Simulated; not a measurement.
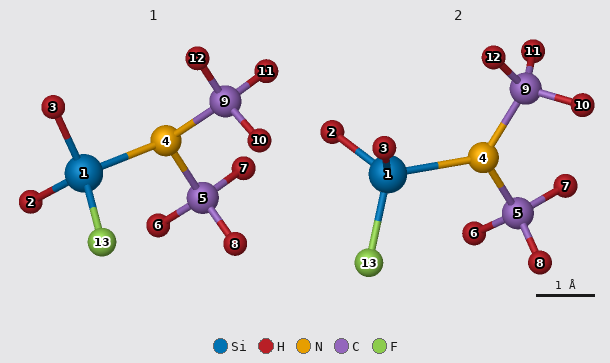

Two geometries of C2H8FNSi, drawn at one scale. One is the start of a relaxation, the other its converged end. A ball-and-stick model, seen at a tilt.

Method: RKS PBE-D4/STO-3G. Set-up: no spin polarisation; force threshold 0.02 eV/Å; at most 40 steps.

Question: Which one is relaxed?

Answer: Structure 1 is the relaxed one. The run prepares the start of a later molecular dynamics calculation, from a guessed geometry. The energy falls by 0.508 eV in 14 accepted moves (15 points after the start). Largest force component: 3 eV/Å at the start, 0.0081 eV/Å at the end. The line search rejected the trial step at point 11 of the run, counted from 0. The atom that moves furthest after the best rigid fit is F13 (1.35 Å). By element the largest moves are F 1.35 Å, H 1.25 Å, N 0.44 Å, C 0.40 Å, Si 0.03 Å. Near-neighbour distances that change, for instance: Si1–F13 1.589 → 1.655 Å, Si1–N4 1.819 → 1.779 Å, N4–C5 1.470 → 1.500 Å, C5–H8 1.110 → 1.119 Å. Among the angles between lasting bonds that change: C5–N4–C9 120.0° → 110.2°, N4–C9–H10 109.5° → 114.3°, N4–Si1–F13 109.5° → 113.9°. The run took 79 s on 1 thread of Arm Neoverse N1, with other jobs on the host, peak memory 0.15 GiB.

Limits of the set-up: STO-3G is a minimal basis, so the numbers are rough.
